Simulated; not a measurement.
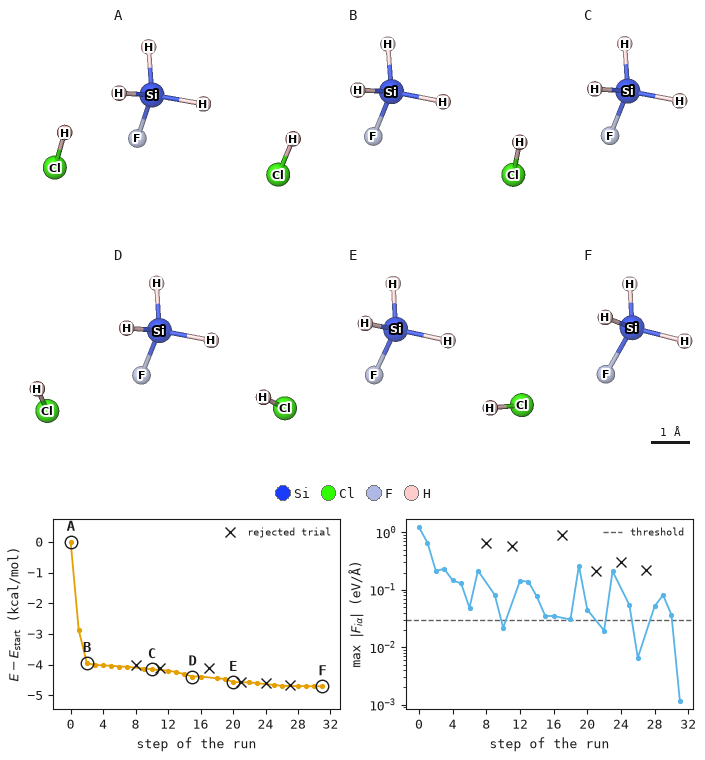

Frames of a relaxation of SiH4ClF, marked on the history of the run. Style: ball-and-stick. Shown from a free direction.

The run was meant to prepare an end point of a later path (reaction) calculation, from a guessed geometry; whether the relaxed structure still is that end point isn't judged here.

All numbers below come from RKS CAM-B3LYP-D4/def2-SVP.

Input
```yaml
crystal:
  periodic: [false, false, false]
  atoms:
    - { symbol: Si, position_ang: [-0.385927, 0.0, -0.453093] }
    - { symbol: Cl, position_ang: [0.033672, -1.0e-06, 2.868247] }
    - { symbol: F, position_ang: [1.121059, 0.0, 0.126812] }
    - { symbol: H, position_ang: [-0.557224, 1.218832, -1.281346] }
    - { symbol: H, position_ang: [-0.557224, -1.218832, -1.281346] }
    - { symbol: H, position_ang: [-1.40764, -1.0e-06, 0.600799] }
    - { symbol: H, position_ang: [-1.230816, 1.0e-06, 2.459326] }
basis:
  gaussian: { orbitals: def2-SVP }
hamiltonian:
  xc: cam_b3lyp
  dispersion: d4
relax:
  f_tol: 0.03
  max_steps: 50
```

Run as
```bash
dft run input.yaml --threads 2 --pin off --max-ram 3072MiB --backend cpu --events-out ev --progress --plain --runs-dir out
```

What happens along the run?

Answer. H7 moves most after the best rigid fit: 1.55 Å. By element the largest moves are H 1.55 Å, Si 0.35 Å, F 0.24 Å, Cl 0.21 Å. Some distances before and after: Cl2–H7 1.329 → 1.287 Å, Si1–H6 1.468 → 1.482 Å, Si1–F3 1.615 → 1.622 Å. Bond angles that change, for instance: F3–Si1–H6 113.1° → 108.9°. The energy falls by 4.71 kcal/mol in 25 accepted moves (31 points after the start). Largest force component: 1.2 eV/Å at the start, 0.0012 eV/Å at the end. The line search rejected the trial steps at points 8, 11, 17, 21, 24, 27 of the run, counted from 0. The forces were under the threshold at step 10 (counted from 0), but the run went on from there. From step 0 to 2: Cl2 moves most (0.39 Å), energy −3.95 kcal/mol. From step 2 to 10: H7 moves most (0.29 Å), energy −0.20 kcal/mol. From step 10 to 15: H7 moves most (0.42 Å), energy −0.23 kcal/mol. From step 15 to 20: H7 moves most (0.32 Å), energy −0.18 kcal/mol. From step 20 to 31: H7 moves most (0.35 Å), energy −0.14 kcal/mol.

```json
{"step": "0", "E − E(0), kcal/mol": "0.00", "largest force component, eV/Å": "1.2227", "note": ""}
{"step": "1", "E − E(0), kcal/mol": "-2.88", "largest force component, eV/Å": "0.6649", "note": ""}
{"step": "2", "E − E(0), kcal/mol": "-3.95", "largest force component, eV/Å": "0.2141", "note": ""}
{"step": "3", "E − E(0), kcal/mol": "-4.01", "largest force component, eV/Å": "0.2323", "note": ""}
{"step": "4", "E − E(0), kcal/mol": "-4.03", "largest force component, eV/Å": "0.1457", "note": ""}
{"step": "5", "E − E(0), kcal/mol": "-4.04", "largest force component, eV/Å": "0.1299", "note": ""}
{"step": "6", "E − E(0), kcal/mol": "-4.06", "largest force component, eV/Å": "0.0486", "note": ""}
{"step": "7", "E − E(0), kcal/mol": "-4.07", "largest force component, eV/Å": "0.2166", "note": ""}
{"step": "8", "E − E(0), kcal/mol": "-4.01", "largest force component, eV/Å": "0.6458", "note": "rejected"}
{"step": "9", "E − E(0), kcal/mol": "-4.13", "largest force component, eV/Å": "0.0817", "note": ""}
{"step": "10", "E − E(0), kcal/mol": "-4.15", "largest force component, eV/Å": "0.0219", "note": ""}
{"step": "11", "E − E(0), kcal/mol": "-4.13", "largest force component, eV/Å": "0.5691", "note": "rejected"}
{"step": "12", "E − E(0), kcal/mol": "-4.20", "largest force component, eV/Å": "0.1440", "note": ""}
{"step": "13", "E − E(0), kcal/mol": "-4.24", "largest force component, eV/Å": "0.1390", "note": ""}
{"step": "14", "E − E(0), kcal/mol": "-4.31", "largest force component, eV/Å": "0.0767", "note": ""}
{"step": "16", "E − E(0), kcal/mol": "-4.39", "largest force component, eV/Å": "0.0350", "note": ""}
{"step": "17", "E − E(0), kcal/mol": "-4.10", "largest force component, eV/Å": "0.9025", "note": "rejected"}
{"step": "18", "E − E(0), kcal/mol": "-4.45", "largest force component, eV/Å": "0.0305", "note": ""}
{"step": "19", "E − E(0), kcal/mol": "-4.47", "largest force component, eV/Å": "0.2643", "note": ""}
{"step": "20", "E − E(0), kcal/mol": "-4.57", "largest force component, eV/Å": "0.0451", "note": ""}
{"step": "21", "E − E(0), kcal/mol": "-4.56", "largest force component, eV/Å": "0.2168", "note": "rejected"}
{"step": "22", "E − E(0), kcal/mol": "-4.58", "largest force component, eV/Å": "0.0196", "note": ""}
{"step": "23", "E − E(0), kcal/mol": "-4.61", "largest force component, eV/Å": "0.2116", "note": ""}
{"step": "24", "E − E(0), kcal/mol": "-4.60", "largest force component, eV/Å": "0.3018", "note": "rejected"}
{"step": "25", "E − E(0), kcal/mol": "-4.66", "largest force component, eV/Å": "0.0546", "note": ""}
{"step": "27", "E − E(0), kcal/mol": "-4.68", "largest force component, eV/Å": "0.2247", "note": "rejected"}
{"step": "28", "E − E(0), kcal/mol": "-4.70", "largest force component, eV/Å": "0.0517", "note": ""}
{"step": "29", "E − E(0), kcal/mol": "-4.70", "largest force component, eV/Å": "0.0814", "note": ""}
{"step": "30", "E − E(0), kcal/mol": "-4.71", "largest force component, eV/Å": "0.0368", "note": ""}
{"step": "31", "E − E(0), kcal/mol": "-4.71", "largest force component, eV/Å": "0.0012", "note": ""}
```

The CAM-B3LYP-D4/def2-SVP relaxation behind this (7 atoms in its input) took 43 s of wall time on 2 threads of Arm Neoverse V1, with a peak memory of 0.14 GiB. The host was shared with other jobs. The program was a development build.
